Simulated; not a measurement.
**Random alloy of the zinc-blende GaP-InP line, x = 0.5 (64 atoms) under strain**

Aim: relax random alloy of the zinc-blende GaP-InP line, x = 0.5 (64 atoms), then change its volume and shape to read moduli from the stress.

Calculated with an electronic-structure code; Kohn-Sham DFT, LDA, PAW (set soft_2), plane waves.

**1. The starting structure**

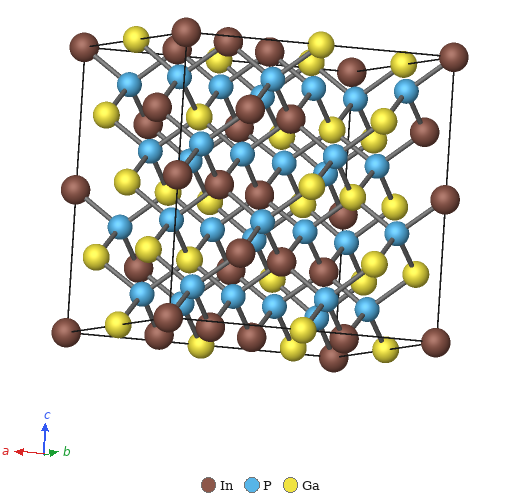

Start, viewed from a free direction; indium brown, phosphorus blue, gallium yellow. Bonds to atoms that aren't drawn are left out. Some periodic images of atoms are drawn too.

The cell holds 64 atoms: 16 In, 32 P and 16 Ga. Cell: a = 11.470 Å, b = 11.470 Å, c = 11.470 Å, α = 90.0°, β = 90.0°, γ = 90.0°. It derives from GaP (zinc-blende GaP-InP) and InP, repeated 2×2×2. Zinc-blende GaP-InP: 64 atoms, 16 of 32 Ga sites given to In at random, cell and internal coordinates interpolated linearly between the end members (Vegard's rule); not relaxed, displaced by a Gaussian of 0.02 Å. Lattice constants are starting values near those of PBE.

What the set-up can't give: Only the Γ point is sampled.

**2. Single point at the start**

The forces at the start show how far the geometry lies from a minimum of this functional.

The input, input.yaml:

```yaml
crystal:
  lattice:
    - [11.47, 0.0, 0.0]
    - [0.0, 11.47, 0.0]
    - [0.0, 0.0, 11.47]
  atoms:
    - { symbol: In, position: [0.00283, 0.99893, 0.99908] }
    - { symbol: P, position: [0.12313, 0.12651, 0.12099] }
    - { symbol: Ga, position: [0.00304, 0.24867, 0.25056] }
    - { symbol: P, position: [0.12457, 0.37755, 0.37141] }
    - { symbol: Ga, position: [0.24944, 0.99933, 0.25198] }
    - { symbol: P, position: [0.37308, 0.1247, 0.37347] }
    - { symbol: Ga, position: [0.25007, 0.25102, 0.99808] }
    - { symbol: P, position: [0.377, 0.37657, 0.12588] }
    - { symbol: In, position: [0.00157, 0.99881, 0.49979] }
    - { symbol: P, position: [0.12337, 0.12453, 0.62592] }
    - { symbol: Ga, position: [0.99879, 0.24931, 0.7488] }
    - { symbol: P, position: [0.12353, 0.37383, 0.87498] }
    - { symbol: Ga, position: [0.24805, 0.00041, 0.75289] }
    - { symbol: P, position: [0.37629, 0.12467, 0.87345] }
    - { symbol: Ga, position: [0.2487, 0.25295, 0.50009] }
    - { symbol: P, position: [0.37389, 0.37533, 0.62866] }
    - { symbol: Ga, position: [0.00021, 0.50108, 0.00052] }
    - { symbol: P, position: [0.12439, 0.62301, 0.12439] }
    - { symbol: Ga, position: [0.99964, 0.75102, 0.25146] }
    - { symbol: P, position: [0.12662, 0.8755, 0.37654] }
    - { symbol: In, position: [0.24868, 0.50218, 0.25089] }
    - { symbol: P, position: [0.37448, 0.62585, 0.37487] }
    - { symbol: In, position: [0.25197, 0.75265, 0.00381] }
    - { symbol: P, position: [0.37256, 0.87248, 0.12412] }
    - { symbol: Ga, position: [0.00028, 0.50153, 0.50055] }
    - { symbol: P, position: [0.12147, 0.62447, 0.62644] }
    - { symbol: In, position: [0.0004, 0.75133, 0.74961] }
    - { symbol: P, position: [0.12465, 0.87533, 0.87571] }
    - { symbol: Ga, position: [0.25035, 0.50021, 0.74883] }
    - { symbol: P, position: [0.37566, 0.62521, 0.87697] }
    - { symbol: Ga, position: [0.25209, 0.75032, 0.49935] }
    - { symbol: P, position: [0.37389, 0.87574, 0.62513] }
    - { symbol: Ga, position: [0.4994, 8.0e-05, 0.99892] }
    - { symbol: P, position: [0.62622, 0.12422, 0.12714] }
    - { symbol: In, position: [0.5007, 0.25104, 0.24809] }
    - { symbol: P, position: [0.6253, 0.37629, 0.37334] }
    - { symbol: In, position: [0.74954, 6.0e-05, 0.24761] }
    - { symbol: P, position: [0.87555, 0.12648, 0.3735] }
    - { symbol: In, position: [0.75061, 0.24771, 0.99993] }
    - { symbol: P, position: [0.87218, 0.37696, 0.12571] }
    - { symbol: Ga, position: [0.49996, 0.99865, 0.50222] }
    - { symbol: P, position: [0.62843, 0.12176, 0.62716] }
    - { symbol: In, position: [0.50284, 0.25059, 0.74791] }
    - { symbol: P, position: [0.62651, 0.37468, 0.87395] }
    - { symbol: In, position: [0.74786, 0.00096, 0.75138] }
    - { symbol: P, position: [0.87391, 0.12591, 0.873] }
    - { symbol: Ga, position: [0.7514, 0.25008, 0.49967] }
    - { symbol: P, position: [0.87482, 0.37652, 0.62631] }
    - { symbol: In, position: [0.50092, 0.50024, 0.00014] }
    - { symbol: P, position: [0.62608, 0.62541, 0.12619] }
    - { symbol: In, position: [0.49946, 0.74575, 0.25181] }
    - { symbol: P, position: [0.62881, 0.87577, 0.37483] }
    - { symbol: Ga, position: [0.74976, 0.49979, 0.25003] }
    - { symbol: P, position: [0.87304, 0.6241, 0.37326] }
    - { symbol: In, position: [0.75043, 0.74948, 0.00086] }
    - { symbol: P, position: [0.8747, 0.87672, 0.12537] }
    - { symbol: In, position: [0.50382, 0.49669, 0.49887] }
    - { symbol: P, position: [0.62657, 0.62941, 0.62457] }
    - { symbol: In, position: [0.50008, 0.74961, 0.75232] }
    - { symbol: P, position: [0.6245, 0.87619, 0.87444] }
    - { symbol: Ga, position: [0.74778, 0.50055, 0.75088] }
    - { symbol: P, position: [0.87725, 0.62481, 0.87392] }
    - { symbol: In, position: [0.75098, 0.75042, 0.50049] }
    - { symbol: P, position: [0.87487, 0.87702, 0.62564] }
kpoints:
  mp_grid: { grid: [1, 1, 1] }
hamiltonian:
  xc: lda
scf:
  occupations: { method: fermi_dirac, width: 0.05 }
output:
  forces: true
```

Launch:

```bash
$ dft run input.yaml --threads 4 --pin off --max-ram 8192MiB --backend cpu --events-out ev --progress --plain --runs-dir out
```

Numbers of over 12 decimals in the logs are rounded to 6 here.

Output:

```text
[...]
Pseudopotentials: kind: paw
Pseudopotential: In, paw, valence charge 13, recommended cutoff 420 eV (normal), In.paw
Pseudopotential: P, paw, valence charge 5, recommended cutoff 420 eV (normal), P.paw
Pseudopotential: Ga, paw, valence charge 13, recommended cutoff 420 eV (normal), Ga.paw
[... 3 lines on functional and potentials left out ...]
Crystal: 64 atoms, lattice volume = 1509.004 Å³
Basis set: ecut = 420 eV, 29423 PW (Γ)
Bands: 352, of which v1, the nominal top of the filled ones, is band 288 counted from 1 (287 counted from 0)
Symmetry: 1 space group operations
Space group: P1 (ITA 1), of the structure as read, at distance tolerance 1.1e-4 Å
k-points: 1
[... 10 lines on functional and potentials left out ...]
Initial density: superposition of atomic densities (neutral atoms: chi_scale 0, normalization atom), corrected by the library's trained network
Initial wavefunctions: pseudopotential atomic-orbital guess
[...]
SCF iter   1: F=—  HF=-169866.400575 eV  |F-HF|=—  |Δ(HF+E_count)|=         —  Δρ=5.83e-3  dr2=3.88e-1  ethr=1.77e-3  ⟨swp⟩=8.0  Hψ=1561  notcnv=0  defer=18
preconditioner: auto → Resta (q_TF=auto, 2.324 Å⁻¹)  ε∞=3.9  [insulator: Δε(μ)=0.517 eV  Ē_g=13.412 eV  σ=0.050 eV  W_gap=0.99  n_scr=304 (ndim 8)  ℏωp=22.9 eV  f_vac=0.022  D(μ)=0.65/eV (n_scr^D=0)  ε∞_Penn≈3.9]
SCF iter   2: F=—  HF=-169866.246345 eV  |F-HF|=—  |Δ(HF+E_count)|=   1.54e-1  Δρ=2.55e-3  dr2=7.77e-2  ethr=6.74e-5  ⟨swp⟩=2.0  Hψ=565  notcnv=0  defer=42
SCF iter   3: F=—  HF=-169866.225937 eV  |F-HF|=—  |Δ(HF+E_count)|=   2.04e-2  Δρ=4.74e-4  dr2=3.48e-3  ethr=1.35e-5  ⟨swp⟩=2.0  Hψ=513  notcnv=0  defer=23
automatic band count: iteration 3 solves 333 bands in place of 352: the levels show a gap, and the empty bands left out lie too high to hold charge; the band table lists the bands solved (type scf.n_extra_bands for more)
SCF iter   4: F=—  HF=-169866.226498 eV  |F-HF|=—  |Δ(HF+E_count)|=   5.61e-4  Δρ=3.28e-4  dr2=1.43e-3  ethr=6.04e-7  ⟨swp⟩=2.0  Hψ=594  notcnv=0  defer=23
SCF iter   5: F=—  HF=-169866.225177 eV  |F-HF|=—  |Δ(HF+E_count)|=   1.32e-3  Δρ=6.34e-5  dr2=9.94e-5  ethr=2.49e-7  ⟨swp⟩=2.0  Hψ=594  notcnv=0  defer=23
SCF iter   6: F=—  HF=-169866.225123 eV  |F-HF|=—  |Δ(HF+E_count)|=   5.36e-5  Δρ=3.78e-5  dr2=1.68e-5  ethr=1.72e-8  ⟨swp⟩=2.0  Hψ=608  notcnv=0  defer=23
SCF iter   7: F=—  HF=-169866.225121 eV  |F-HF|=—  |Δ(HF+E_count)|=   2.30e-6  Δρ=7.62e-6  dr2=2.04e-6  ethr=2.92e-9  ⟨swp⟩=2.0  Hψ=593  notcnv=0  defer=23
SCF iter   8: F=—  HF=-169866.225121 eV  |F-HF|=—  |Δ(HF+E_count)|=   9.99e-8  Δρ=2.99e-6  dr2=2.21e-7  ethr=3.53e-10  ⟨swp⟩=2.0  Hψ=608  notcnv=0  defer=23
SCF iter   9: F=-169866.225121 eV  HF=-169866.225121 eV  |F-HF|=1.03e-8  |Δ(HF+E_count)|=   4.82e-8  Δρ=1.04e-6  dr2=1.69e-8  ethr=1.74e-11  ⟨swp⟩=5.0  Hψ=1199  notcnv=0
SCF 1 converged in 9 iterations: F = -169866.225121 eV  dr2 = 1.69e-8
[...]
SCF converged after 9 iterations
Free energy (F): -169866.225121 eV
Harris-Foulkes:  -169866.225121 eV  (|F-HF|=1.03e-8)
Internal energy: -169866.217020 eV  (E = F + TS)
E sigma→0 (E₀):  -169866.221071 eV
Entropy (-TS):   -0.008101 eV (-0.127 meV/atom)
Fermi energy:    6.706738 eV
--- Per-component energies (eV) ---
[...]
Σ components = -169866.225121   (vs F -169866.225121, Δ=0.00e0)
--- Forces (eV/Å), atoms counted from 1 ---
  atom   1  In    -0.50468221     0.21875131    -0.10842146
  atom   2  P      1.03604628     0.67568089     1.09340232
  atom   3  Ga    -0.29853813     0.23016246    -0.13405462
  atom   4  P     -0.74007149    -0.92369870     1.15187666
[...]
atom  64  P     -0.02588321    -0.09696403     0.02522328
  max |Σ_I F_I| component: 1.36e-5 eV/Å
```

The job ended after 24 s (4 threads of Arm Neoverse N1, shared host; peak memory 1.7 GiB; 90 s of CPU time).

The r.m.s. force at the start is 0.56 eV/Å.

**3. Cell and atoms relaxed**

Cell and atoms are freed together, to release stress as well as forces.

The input, input.yaml:

```yaml
crystal:
  lattice:
    - [11.47, 0.0, 0.0]
    - [0.0, 11.47, 0.0]
    - [0.0, 0.0, 11.47]
  atoms:
    [... the 64 atom lines of step 2 ...]
kpoints:
  mp_grid: { grid: [1, 1, 1] }
hamiltonian:
  xc: lda
scf:
  occupations: { method: fermi_dirac, width: 0.05 }
output:
  forces: true
relax:
  f_tol: 0.05
  max_steps: 150
  cell: {}
```

Output:

```text
[...]
Crystal: 64 atoms, lattice volume = 1509.004 Å³
Basis set: ecut = 420 eV, 29423 PW (Γ)
Bands: 352, of which v1, the nominal top of the filled ones, is band 288 counted from 1 (287 counted from 0)
Symmetry: 1 space group operations
[...]
k-points: 1
[...]
SCF iter   1: F=—  HF=-169866.400574 eV  |F-HF|=—  |Δ(HF+E_count)|=         —  Δρ=5.83e-3  dr2=3.88e-1  ethr=1.77e-3  ⟨swp⟩=8.0  Hψ=1561  notcnv=0  defer=18
[...]
SCF iter   8: F=—  HF=-169866.225121 eV  |F-HF|=—  |Δ(HF+E_count)|=   8.98e-8  Δρ=2.98e-6  dr2=2.23e-7  ethr=3.38e-10  ⟨swp⟩=2.0  Hψ=608  notcnv=0  defer=42
SCF iter   9: F=-169866.225121 eV  HF=-169866.225121 eV  |F-HF|=9.72e-9  |Δ(HF+E_count)|=   5.08e-8  Δρ=1.02e-6  dr2=1.67e-8  ethr=1.74e-11  ⟨swp⟩=5.0  Hψ=1210  notcnv=0
SCF 1 converged in 9 iterations: F = -169866.225121 eV  dr2 = 1.67e-8
[...]
relax step   1: F+E_penalty+E_count = -169866.22512092 eV  Δ(F+E_penalty+E_count) = +0.000e0 eV  max|allowed force component| = 1.898e0 eV/Å  Δτ_max = 0.0000 Å  P = -3.341 GPa  Ω = 1509.004 Å³  (9 SCF iters, dr2 threshold 1.00e-7 eV, accepted)
[...]
relax step   2: F+E_penalty+E_count = -169870.77096662 eV  Δ(F+E_penalty+E_count) = -4.546e0 eV  max|allowed force component| = 3.821e-1 eV/Å  Δτ_max = 0.1997 Å  P = -1.001 GPa  Ω = 1436.129 Å³  energy of the carried Pulay correction = +1.747e-2 eV  (7 SCF iters, dr2 threshold 6.40e-6 eV, accepted)
[...]
relax step   3: F+E_penalty+E_count = -169871.02234158 eV  Δ(F+E_penalty+E_count) = -2.514e-1 eV  max|allowed force component| = 9.244e-2 eV/Å  Δτ_max = 0.0667 Å  P = +0.404 GPa  Ω = 1408.309 Å³  energy of the carried Pulay correction = +2.437e-2 eV  (6 SCF iters, dr2 threshold 6.40e-6 eV, accepted)
[...]
relax step   4: F+E_penalty+E_count = -169871.04220827 eV  Δ(F+E_penalty+E_count) = -1.987e-2 eV  max|allowed force component| = 1.128e-2 eV/Å  Δτ_max = 0.0158 Å  P = -0.018 GPa  Ω = 1415.778 Å³  energy of the carried Pulay correction = +2.250e-2 eV  (6 SCF iters, dr2 threshold 6.16e-7 eV, accepted)
[...]
relax step   5: F+E_penalty+E_count = -169871.02253466 eV  Δ(F+E_penalty+E_count) = +1.967e-2 eV  max|allowed force component| = 1.129e-2 eV/Å  Δτ_max = 0.0000 Å  P = -0.026 GPa  Ω = 1415.778 Å³  stress off target by 4.03e-2 GPa  SCF on the basis re-selected at this cell (its energy is not comparable with the rows above)  (7 SCF iters)
basis re-selected at this cell: Δ(F+E_penalty+E_count) = +1.967e-2 eV, ΔP = -0.008 GPa vs the last step (what re-selecting the basis moved, of the pressure what is left beyond the Pulay correction that the steps carried, after the strain that the cell walked since its last selection, [...]
SCF converged after 7 iterations
Free energy (F): -169871.022535 eV
[...]
Internal energy: -169871.022299 eV  (E = F + TS)
E sigma→0 (E₀):  -169871.022417 eV
Entropy (-TS):   -0.000236 eV (-0.004 meV/atom)
Fermi energy:    7.691875 eV
[...]
Σ components = -169871.022535   (vs F -169871.022535, Δ=0.00e0)
--- Forces (eV/Å), atoms counted from 1 ---
  atom   1  In     0.00473537    -0.00038303     0.00368729
  atom   2  P     -0.00349301     0.00017941    -0.00166908
  atom   3  Ga     0.00331981     0.01128694     0.00652708
  atom   4  P     -0.00055105     0.00246240    -0.00291414
[...]
atom  64  P      0.00334489    -0.00215646     0.00106187
  max |Σ_I F_I| component: 1.48e-5 eV/Å
--- Stress (GPa, compression-positive) ---
       -0.027101       0.014162       0.003080
        0.014162      -0.024885       0.004707
        0.003080       0.004707      -0.026108
  P = ⅓ Tr σ = -0.0260 GPa (-0.260 kbar)
--- Relaxed structure (4 steps of the walk, 4 accepted, 1 SCFs on fresh bases) ---
  F+E_penalty+E_count = -169871.02253466 eV   max|allowed force component| = 1.129e-2 eV/Å   (the final SCF, on the basis selected at the relaxed cell)
  cell:  # Å, volume = 1415.7784 Å³
    - [11.231580, 0.000692376, -0.000472823]
    - [0.000692376, 11.232971, -0.00108117]
    - [-0.000472823, -0.00108117, 11.221730]
  atoms:
    - { symbol: In, position: [0.00649724, 1.004600, 1.002700] }
    - { symbol: P, position: [0.131049, 0.134531, 0.135971] }
    - { symbol: Ga, position: [0.00309804, 0.254382, 0.253605] }
    - { symbol: P, position: [0.119191, 0.366571, 0.384782] }
[...]
- { symbol: P, position: [0.877262, 0.875537, 0.624744] }
```

Run time: 1.9 min. Hardware: 4 threads; peak memory 1.7 GiB.

The relaxation converged after 4 steps, with a largest force component of 0.011 eV/Å.

(Part 1 of 3 ends here.)

[Logs are printed without paths, hosts, clocks, repeated set-up lines and the standing remarks that a program may print on its own settings, such as how far it seeks lower states.]

[Hosts, paths, dates, database ids (printed as entryN), source tags and the programs' standing remarks are cut or masked in the printed files.]
